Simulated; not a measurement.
GaH3O: molecular dynamics (part 1 of 3)

- system: GaH3O
- method: RKS PBE/def2-SVP

It belongs to a series of runs on one base structure; here: dynamics from the highest image of the converged band. Figures and captions count atoms from 1; the log counts them from 0 in places.

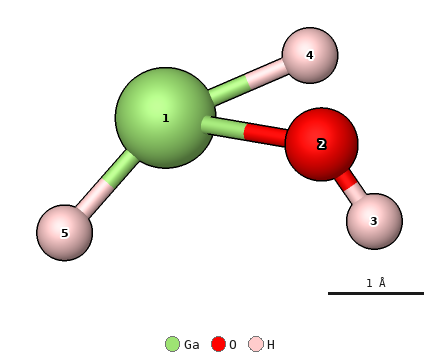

Figure 1. The input geometry (ball-and-stick view, seen at a tilt; atoms are numbered from 1 in the order of the input). Sticks mark near contacts.

Input:
```yaml
crystal:
  periodic: [false, false, false]
  atoms:
    - { symbol: Ga, position_ang: [0.230527, 0.137044, -0.45323] }
    - { symbol: O, position_ang: [0.888804, 0.16679, 1.44965] }
    - { symbol: H, position_ang: [0.621876, -0.496693, 2.125431] }
    - { symbol: H, position_ang: [1.680609, -0.161941, 0.288021] }
    - { symbol: H, position_ang: [-1.376514, 0.073399, -0.581469] }
basis:
  gaussian: { orbitals: def2-SVP }
hamiltonian:
  xc: pbe
md:
  timestep: 0.5
  n_steps: 200
  ensemble: nve
  temperature: 300.0
  initial_velocities: maxwell_boltzmann
  seed: 2139
```

Run on 1 thread of Arm Neoverse V1, 24 GiB of memory available, shared host.

Command:
```bash
dft run input.yaml --threads 1 --pin off --max-ram 2048MiB --backend cpu --events-out ev --progress --plain --runs-dir out
```

What the program printed:
```
Engine: dft, aarch64-unknown-linux-gnu
Functional definition: PBE
  parameter kappa = 0.804
  parameter beta = 0.06672455060314922
  exchange = pbe_x(kappa = kappa, mu = beta*pi^2/3)
  correlation = pbe_c(beta = beta)
672 factors; their error is unknown
mean field evaluation 1: about -54444.7553 eV, gradient 6.7e1 eV
mean field evaluation 2: about -54289.2911 eV, gradient 2.1e2 eV
mean field evaluation 4: about -54450.0379 eV, gradient 3.6e1 eV
mean field evaluation 8: about -54453.2821 eV, gradient 1.7e-1 eV
mean field evaluation 16: about -54453.2564 eV, gradient 6.4e-5 eV
mean field -54453.25636094 eV, -2001.1202615218 hartree, gradient 6.4e-5 eV, S^2 0.000000; 0 other end points of the search recorded, 0 dependent functions left out
the calculation of the forces begins
reference -54453.25639399 eV, -2001.1202627361 hartree; 21, 21 occupied and 40, 40 virtual orbitals, 672 factors
md step     0: t =     0.00 fs  T =   300.0 K  F+E_penalty+E_count = -54453.25636094 eV  E_kin = 0.116334 eV  conserved = -54453.14002694 eV  (25 SCF iters)
these checks for a lower state are left out or cut short: starts, cluster_reference, orbital_swaps, neighbouring_geometries, increment
672 factors; their error is unknown
mean field -54453.25379073 eV, -2001.1201670683 hartree, gradient 1.7e-5 eV, S^2 0.000000; 0 other end points of the search recorded, 0 dependent functions left out
the calculation of the forces begins
reference -54453.25382384 eV, -2001.1201682850 hartree; 21, 21 occupied and 40, 40 virtual orbitals, 672 factors
md step     1: t =     0.50 fs  T =   293.6 K  F+E_penalty+E_count = -54453.25379073 eV  E_kin = 0.113854 eV  conserved = -54453.13993666 eV  (27 SCF iters)
[... from here on the SCF iterations and repeated set-up lines of each step are left out, up to the last step ...]
md step     2: t =     1.00 fs  T =   277.1 K  F+E_penalty+E_count = -54453.24724268 eV  E_kin = 0.107472 eV  conserved = -54453.13977051 eV  (27 SCF iters)
md step     3: t =     1.50 fs  T =   256.9 K  F+E_penalty+E_count = -54453.23923128 eV  E_kin = 0.099631 eV  conserved = -54453.13959986 eV  (27 SCF iters)
md step     4: t =     2.00 fs  T =   239.6 K  F+E_penalty+E_count = -54453.23240168 eV  E_kin = 0.092921 eV  conserved = -54453.13948048 eV  (27 SCF iters)
md step     5: t =     2.50 fs  T =   230.0 K  F+E_penalty+E_count = -54453.22862933 eV  E_kin = 0.089186 eV  conserved = -54453.13944376 eV  (27 SCF iters)
md step     6: t =     3.00 fs  T =   229.5 K  F+E_penalty+E_count = -54453.22849686 eV  E_kin = 0.089000 eV  conserved = -54453.13949699 eV  (27 SCF iters)
md step     7: t =     3.50 fs  T =   236.1 K  F+E_penalty+E_count = -54453.23116615 eV  E_kin = 0.091541 eV  conserved = -54453.13962516 eV  (27 SCF iters)
md step     8: t =     4.00 fs  T =   244.6 K  F+E_penalty+E_count = -54453.23462847 eV  E_kin = 0.094838 eV  conserved = -54453.13979064 eV  (28 SCF iters)
md step     9: t =     4.50 fs  T =   248.6 K  F+E_penalty+E_count = -54453.23632420 eV  E_kin = 0.096389 eV  conserved = -54453.13993526 eV  (27 SCF iters)
md step    10: t =     5.00 fs  T =   242.6 K  F+E_penalty+E_count = -54453.23407550 eV  E_kin = 0.094083 eV  conserved = -54453.13999231 eV  (27 SCF iters)
md step    11: t =     5.50 fs  T =   224.9 K  F+E_penalty+E_count = -54453.22711296 eV  E_kin = 0.087197 eV  conserved = -54453.13991641 eV  (27 SCF iters)
md step    12: t =     6.00 fs  T =   198.6 K  F+E_penalty+E_count = -54453.21672958 eV  E_kin = 0.077008 eV  conserved = -54453.13972186 eV  (28 SCF iters)
md step    13: t =     6.50 fs  T =   171.5 K  F+E_penalty+E_count = -54453.20599897 eV  E_kin = 0.066500 eV  conserved = -54453.13949930 eV  (28 SCF iters)
md step    14: t =     7.00 fs  T =   152.1 K  F+E_penalty+E_count = -54453.19836077 eV  E_kin = 0.058985 eV  conserved = -54453.13937528 eV  (28 SCF iters)
md step    15: t =     7.50 fs  T =   145.2 K  F+E_penalty+E_count = -54453.19571605 eV  E_kin = 0.056289 eV  conserved = -54453.13942657 eV  (28 SCF iters)
md step    16: t =     8.00 fs  T =   148.7 K  F+E_penalty+E_count = -54453.19729574 eV  E_kin = 0.057678 eV  conserved = -54453.13961759 eV  (28 SCF iters)
md step    17: t =     8.50 fs  T =   155.6 K  F+E_penalty+E_count = -54453.20016604 eV  E_kin = 0.060333 eV  conserved = -54453.13983277 eV  (28 SCF iters)
md step    18: t =     9.00 fs  T =   157.3 K  F+E_penalty+E_count = -54453.20096142 eV  E_kin = 0.061002 eV  conserved = -54453.13995940 eV  (26 SCF iters)
md step    19: t =     9.50 fs  T =   148.7 K  F+E_penalty+E_count = -54453.19761259 eV  E_kin = 0.057660 eV  conserved = -54453.13995210 eV  (28 SCF iters)
md step    20: t =    10.00 fs  T =   129.6 K  F+E_penalty+E_count = -54453.19009731 eV  E_kin = 0.050261 eV  conserved = -54453.13983593 eV  (28 SCF iters)
md step    21: t =    10.50 fs  T =   104.3 K  F+E_penalty+E_count = -54453.18011534 eV  E_kin = 0.040444 eV  conserved = -54453.13967181 eV  (28 SCF iters)
md step    22: t =    11.00 fs  T =    79.1 K  F+E_penalty+E_count = -54453.17017579 eV  E_kin = 0.030655 eV  conserved = -54453.13952068 eV  (28 SCF iters)
md step    23: t =    11.50 fs  T =    59.9 K  F+E_penalty+E_count = -54453.16263572 eV  E_kin = 0.023210 eV  conserved = -54453.13942599 eV  (28 SCF iters)
md step    24: t =    12.00 fs  T =    50.5 K  F+E_penalty+E_count = -54453.15899159 eV  E_kin = 0.019582 eV  conserved = -54453.13940910 eV  (28 SCF iters)
md step    25: t =    12.50 fs  T =    51.7 K  F+E_penalty+E_count = -54453.15951288 eV  E_kin = 0.020041 eV  conserved = -54453.13947227 eV  (28 SCF iters)
md step    26: t =    13.00 fs  T =    60.9 K  F+E_penalty+E_count = -54453.16320295 eV  E_kin = 0.023604 eV  conserved = -54453.13959897 eV  (28 SCF iters)
md step    27: t =    13.50 fs  T =    73.0 K  F+E_penalty+E_count = -54453.16807593 eV  E_kin = 0.028323 eV  conserved = -54453.13975333 eV  (28 SCF iters)
md step    28: t =    14.00 fs  T =    82.2 K  F+E_penalty+E_count = -54453.17174761 eV  E_kin = 0.031866 eV  conserved = -54453.13988188 eV  (28 SCF iters)
md step    29: t =    14.50 fs  T =    83.5 K  F+E_penalty+E_count = -54453.17229126 eV  E_kin = 0.032366 eV  conserved = -54453.13992484 eV  (28 SCF iters)
md step    30: t =    15.00 fs  T =    75.6 K  F+E_penalty+E_count = -54453.16915268 eV  E_kin = 0.029309 eV  conserved = -54453.13984400 eV  (28 SCF iters)
md step    31: t =    15.50 fs  T =    62.0 K  F+E_penalty+E_count = -54453.16369489 eV  E_kin = 0.024038 eV  conserved = -54453.13965682 eV  (28 SCF iters)
md step    32: t =    16.00 fs  T =    50.1 K  F+E_penalty+E_count = -54453.15887311 eV  E_kin = 0.019424 eV  conserved = -54453.13944934 eV  (28 SCF iters)
md step    33: t =    16.50 fs  T =    47.9 K  F+E_penalty+E_count = -54453.15789513 eV  E_kin = 0.018558 eV  conserved = -54453.13933704 eV  (28 SCF iters)
md step    34: t =    17.00 fs  T =    59.6 K  F+E_penalty+E_count = -54453.16248199 eV  E_kin = 0.023095 eV  conserved = -54453.13938656 eV  (28 SCF iters)
md step    35: t =    17.50 fs  T =    83.3 K  F+E_penalty+E_count = -54453.17187648 eV  E_kin = 0.032312 eV  conserved = -54453.13956457 eV  (28 SCF iters)
md step    36: t =    18.00 fs  T =   112.4 K  F+E_penalty+E_count = -54453.18334061 eV  E_kin = 0.043578 eV  conserved = -54453.13976298 eV  (28 SCF iters)
md step    37: t =    18.50 fs  T =   139.0 K  F+E_penalty+E_count = -54453.19376890 eV  E_kin = 0.053892 eV  conserved = -54453.13987728 eV  (26 SCF iters)
md step    38: t =    19.00 fs  T =   158.4 K  F+E_penalty+E_count = -54453.20129041 eV  E_kin = 0.061426 eV  conserved = -54453.13986398 eV  (28 SCF iters)
md step    39: t =    19.50 fs  T =   170.8 K  F+E_penalty+E_count = -54453.20598727 eV  E_kin = 0.066244 eV  conserved = -54453.13974375 eV  (28 SCF iters)
md step    40: t =    20.00 fs  T =   180.7 K  F+E_penalty+E_count = -54453.20963326 eV  E_kin = 0.070063 eV  conserved = -54453.13957021 eV  (28 SCF iters)
md step    41: t =    20.50 fs  T =   194.7 K  F+E_penalty+E_count = -54453.21489016 eV  E_kin = 0.075491 eV  conserved = -54453.13939896 eV  (28 SCF iters)
md step    42: t =    21.00 fs  T =   219.6 K  F+E_penalty+E_count = -54453.22444407 eV  E_kin = 0.085176 eV  conserved = -54453.13926842 eV  (28 SCF iters)
md step    43: t =    21.50 fs  T =   260.9 K  F+E_penalty+E_count = -54453.24037005 eV  E_kin = 0.101171 eV  conserved = -54453.13919857 eV  (28 SCF iters)
md step    44: t =    22.00 fs  T =   321.3 K  F+E_penalty+E_count = -54453.26379618 eV  E_kin = 0.124604 eV  conserved = -54453.13919240 eV  (27 SCF iters)
md step    45: t =    22.50 fs  T =   401.3 K  F+E_penalty+E_count = -54453.29485224 eV  E_kin = 0.155614 eV  conserved = -54453.13923814 eV  (27 SCF iters)
md step    46: t =    23.00 fs  T =   499.1 K  F+E_penalty+E_count = -54453.33287083 eV  E_kin = 0.193560 eV  conserved = -54453.13931132 eV  (27 SCF iters)
md step    47: t =    23.50 fs  T =   612.3 K  F+E_penalty+E_count = -54453.37680820 eV  E_kin = 0.237429 eV  conserved = -54453.13937879 eV  (27 SCF iters)
md step    48: t =    24.00 fs  T =   738.5 K  F+E_penalty+E_count = -54453.42580395 eV  E_kin = 0.286391 eV  conserved = -54453.13941325 eV  (26 SCF iters)
md step    49: t =    24.50 fs  T =   877.4 K  F+E_penalty+E_count = -54453.47964579 eV  E_kin = 0.340225 eV  conserved = -54453.13942107 eV  (26 SCF iters)
md step    50: t =    25.00 fs  T =  1029.5 K  F+E_penalty+E_count = -54453.53870752 eV  E_kin = 0.399230 eV  conserved = -54453.13947713 eV  (26 SCF iters)
md step    51: t =    25.50 fs  T =  1194.4 K  F+E_penalty+E_count = -54453.60288651 eV  E_kin = 0.463161 eV  conserved = -54453.13972565 eV  (26 SCF iters)
md step    52: t =    26.00 fs  T =  1365.0 K  F+E_penalty+E_count = -54453.66960117 eV  E_kin = 0.529312 eV  conserved = -54453.14028916 eV  (27 SCF iters)
md step    53: t =    26.50 fs  T =  1524.5 K  F+E_penalty+E_count = -54453.73223294 eV  E_kin = 0.591160 eV  conserved = -54453.14107311 eV  (26 SCF iters)
md step    54: t =    27.00 fs  T =  1650.8 K  F+E_penalty+E_count = -54453.78176719 eV  E_kin = 0.640166 eV  conserved = -54453.14160141 eV  (26 SCF iters)
md step    55: t =    27.50 fs  T =  1733.9 K  F+E_penalty+E_count = -54453.81359664 eV  E_kin = 0.672376 eV  conserved = -54453.14122041 eV  (26 SCF iters)
md step    56: t =    28.00 fs  T =  1795.1 K  F+E_penalty+E_count = -54453.83598829 eV  E_kin = 0.696097 eV  conserved = -54453.13989104 eV  (24 SCF iters)
md step    57: t =    28.50 fs  T =  1883.8 K  F+E_penalty+E_count = -54453.86928436 eV  E_kin = 0.730485 eV  conserved = -54453.13879960 eV  (26 SCF iters)
md step    58: t =    29.00 fs  T =  2036.1 K  F+E_penalty+E_count = -54453.92888749 eV  E_kin = 0.789543 eV  conserved = -54453.13934440 eV  (24 SCF iters)
md step    59: t =    29.50 fs  T =  2231.6 K  F+E_penalty+E_count = -54454.00664612 eV  E_kin = 0.865354 eV  conserved = -54453.14129245 eV  (24 SCF iters)
md step    60: t =    30.00 fs  T =  2401.8 K  F+E_penalty+E_count = -54454.07439492 eV  E_kin = 0.931377 eV  conserved = -54453.14301824 eV  (24 SCF iters)
md step    61: t =    30.50 fs  T =  2483.4 K  F+E_penalty+E_count = -54454.10643150 eV  E_kin = 0.963011 eV  conserved = -54453.14342040 eV  (24 SCF iters)
md step    62: t =    31.00 fs  T =  2457.8 K  F+E_penalty+E_count = -54454.09574467 eV  E_kin = 0.953103 eV  conserved = -54453.14264176 eV  (24 SCF iters)
md step    63: t =    31.50 fs  T =  2351.1 K  F+E_penalty+E_count = -54454.05306574 eV  E_kin = 0.911692 eV  conserved = -54453.14137418 eV  (24 SCF iters)
md step    64: t =    32.00 fs  T =  2210.2 K  F+E_penalty+E_count = -54453.99724000 eV  E_kin = 0.857067 eV  conserved = -54453.14017346 eV  (24 SCF iters)
md step    65: t =    32.50 fs  T =  2082.3 K  F+E_penalty+E_count = -54453.94677696 eV  E_kin = 0.807485 eV  conserved = -54453.13929173 eV  (24 SCF iters)
md step    66: t =    33.00 fs  T =  2003.4 K  F+E_penalty+E_count = -54453.91564157 eV  E_kin = 0.776867 eV  conserved = -54453.13877505 eV  (24 SCF iters)
md step    67: t =    33.50 fs  T =  1995.0 K  F+E_penalty+E_count = -54453.91219946 eV  E_kin = 0.773610 eV  conserved = -54453.13858978 eV  (24 SCF iters)
md step    68: t =    34.00 fs  T =  2065.1 K  F+E_penalty+E_count = -54453.93951040 eV  E_kin = 0.800805 eV  conserved = -54453.13870559 eV  (24 SCF iters)
md step    69: t =    34.50 fs  T =  2208.9 K  F+E_penalty+E_count = -54453.99570898 eV  E_kin = 0.856575 eV  conserved = -54453.13913406 eV  (24 SCF iters)
md step    70: t =    35.00 fs  T =  2408.5 K  F+E_penalty+E_count = -54454.07387718 eV  E_kin = 0.933952 eV  conserved = -54453.13992502 eV  (24 SCF iters)
md step    71: t =    35.50 fs  T =  2631.5 K  F+E_penalty+E_count = -54454.16151848 eV  E_kin = 1.020426 eV  conserved = -54453.14109209 eV  (24 SCF iters)
md step    72: t =    36.00 fs  T =  2832.6 K  F+E_penalty+E_count = -54454.24085566 eV  E_kin = 1.098425 eV  conserved = -54453.14243101 eV  (24 SCF iters)
md step    73: t =    36.50 fs  T =  2963.9 K  F+E_penalty+E_count = -54454.29263002 eV  E_kin = 1.149325 eV  conserved = -54453.14330469 eV  (24 SCF iters)
md step    74: t =    37.00 fs  T =  2999.9 K  F+E_penalty+E_count = -54454.30605449 eV  E_kin = 1.163286 eV  conserved = -54453.14276818 eV  (24 SCF iters)
md step    75: t =    37.50 fs  T =  2969.1 K  F+E_penalty+E_count = -54454.29191655 eV  E_kin = 1.151350 eV  conserved = -54453.14056621 eV  (24 SCF iters)
md step    76: t =    38.00 fs  T =  2954.7 K  F+E_penalty+E_count = -54454.28412135 eV  E_kin = 1.145792 eV  conserved = -54453.13832950 eV  (23 SCF iters)
md step    77: t =    38.50 fs  T =  3034.4 K  F+E_penalty+E_count = -54454.31512712 eV  E_kin = 1.176670 eV  conserved = -54453.13845737 eV  (23 SCF iters)
md step    78: t =    39.00 fs  T =  3202.8 K  F+E_penalty+E_count = -54454.38295141 eV  E_kin = 1.241987 eV  conserved = -54453.14096399 eV  (24 SCF iters)
md step    79: t =    39.50 fs  T =  3372.3 K  F+E_penalty+E_count = -54454.45111738 eV  E_kin = 1.307709 eV  conserved = -54453.14340854 eV  (25 SCF iters)
md step    80: t =    40.00 fs  T =  3451.1 K  F+E_penalty+E_count = -54454.48231719 eV  E_kin = 1.338258 eV  conserved = -54453.14405941 eV  (24 SCF iters)
md step    81: t =    40.50 fs  T =  3407.0 K  F+E_penalty+E_count = -54454.46430021 eV  E_kin = 1.321166 eV  conserved = -54453.14313426 eV  (24 SCF iters)
md step    82: t =    41.00 fs  T =  3267.8 K  F+E_penalty+E_count = -54454.40880703 eV  E_kin = 1.267181 eV  conserved = -54453.14162615 eV  (24 SCF iters)
md step    83: t =    41.50 fs  T =  3088.0 K  F+E_penalty+E_count = -54454.33773864 eV  E_kin = 1.197481 eV  conserved = -54453.14025775 eV  (26 SCF iters)
md step    84: t =    42.00 fs  T =  2920.8 K  F+E_penalty+E_count = -54454.27193962 eV  E_kin = 1.132638 eV  conserved = -54453.13930160 eV  (26 SCF iters)
md step    85: t =    42.50 fs  T =  2804.6 K  F+E_penalty+E_count = -54454.22635448 eV  E_kin = 1.087582 eV  conserved = -54453.13877229 eV  (26 SCF iters)
md step    86: t =    43.00 fs  T =  2760.9 K  F+E_penalty+E_count = -54454.20925286 eV  E_kin = 1.070629 eV  conserved = -54453.13862362 eV  (26 SCF iters)
md step    87: t =    43.50 fs  T =  2794.9 K  F+E_penalty+E_count = -54454.22265135 eV  E_kin = 1.083789 eV  conserved = -54453.13886199 eV  (26 SCF iters)
md step    88: t =    44.00 fs  T =  2895.0 K  F+E_penalty+E_count = -54454.26218268 eV  E_kin = 1.122610 eV  conserved = -54453.13957298 eV  (23 SCF iters)
md step    89: t =    44.50 fs  T =  3030.7 K  F+E_penalty+E_count = -54454.31605564 eV  E_kin = 1.175229 eV  conserved = -54453.14082674 eV  (23 SCF iters)
md step    90: t =    45.00 fs  T =  3151.8 K  F+E_penalty+E_count = -54454.36462002 eV  E_kin = 1.222198 eV  conserved = -54453.14242211 eV  (23 SCF iters)
md step    91: t =    45.50 fs  T =  3199.7 K  F+E_penalty+E_count = -54454.38434587 eV  E_kin = 1.240793 eV  conserved = -54453.14355260 eV  (23 SCF iters)
md step    92: t =    46.00 fs  T =  3140.0 K  F+E_penalty+E_count = -54454.36051524 eV  E_kin = 1.217618 eV  conserved = -54453.14289715 eV  (24 SCF iters)
md step    93: t =    46.50 fs  T =  3006.2 K  F+E_penalty+E_count = -54454.30572338 eV  E_kin = 1.165762 eV  conserved = -54453.13996139 eV  (24 SCF iters)
md step    94: t =    47.00 fs  T =  2906.9 K  F+E_penalty+E_count = -54454.26416799 eV  E_kin = 1.127241 eV  conserved = -54453.13692704 eV  (24 SCF iters)
md step    95: t =    47.50 fs  T =  2944.8 K  F+E_penalty+E_count = -54454.27910602 eV  E_kin = 1.141933 eV  conserved = -54453.13717334 eV  (23 SCF iters)
md step    96: t =    48.00 fs  T =  3111.3 K  F+E_penalty+E_count = -54454.34712907 eV  E_kin = 1.206510 eV  conserved = -54453.14061891 eV  (24 SCF iters)
md step    97: t =    48.50 fs  T =  3289.2 K  F+E_penalty+E_count = -54454.41930078 eV  E_kin = 1.275481 eV  conserved = -54453.14381956 eV  (24 SCF iters)
md step    98: t =    49.00 fs  T =  3360.7 K  F+E_penalty+E_count = -54454.44783156 eV  E_kin = 1.303207 eV  conserved = -54453.14462431 eV  (23 SCF iters)
md step    99: t =    49.50 fs  T =  3287.0 K  F+E_penalty+E_count = -54454.41815418 eV  E_kin = 1.274628 eV  conserved = -54453.14352592 eV  (23 SCF iters)
md step   100: t =    50.00 fs  T =  3101.6 K  F+E_penalty+E_count = -54454.34456932 eV  E_kin = 1.202750 eV  conserved = -54453.14181935 eV  (26 SCF iters)
md step   101: t =    50.50 fs  T =  2867.1 K  F+E_penalty+E_count = -54454.25213122 eV  E_kin = 1.111804 eV  conserved = -54453.14032771 eV  (24 SCF iters)
md step   102: t =    51.00 fs  T =  2641.9 K  F+E_penalty+E_count = -54454.16380867 eV  E_kin = 1.024492 eV  conserved = -54453.13931680 eV  (24 SCF iters)
md step   103: t =    51.50 fs  T =  2467.6 K  F+E_penalty+E_count = -54454.09567628 eV  E_kin = 0.956903 eV  conserved = -54453.13877376 eV  (24 SCF iters)
md step   104: t =    52.00 fs  T =  2367.2 K  F+E_penalty+E_count = -54454.05656501 eV  E_kin = 0.917943 eV  conserved = -54453.13862171 eV  (25 SCF iters)
md step   105: t =    52.50 fs  T =  2347.1 K  F+E_penalty+E_count = -54454.04898149 eV  E_kin = 0.910165 eV  conserved = -54453.13881608 eV  (25 SCF iters)
md step   106: t =    53.00 fs  T =  2399.2 K  F+E_penalty+E_count = -54454.06974026 eV  E_kin = 0.930371 eV  conserved = -54453.13936963 eV  (24 SCF iters)
md step   107: t =    53.50 fs  T =  2500.3 K  F+E_penalty+E_count = -54454.10989723 eV  E_kin = 0.969570 eV  conserved = -54453.14032707 eV  (24 SCF iters)
md step   108: t =    54.00 fs  T =  2611.6 K  F+E_penalty+E_count = -54454.15440904 eV  E_kin = 1.012734 eV  conserved = -54453.14167520 eV  (24 SCF iters)
```

The PBE/def2-SVP dynamics run behind this (5 atoms in its input) took 3.4 min of wall time on one thread of Arm Neoverse V1. The machine was shared, and the program was a development build.
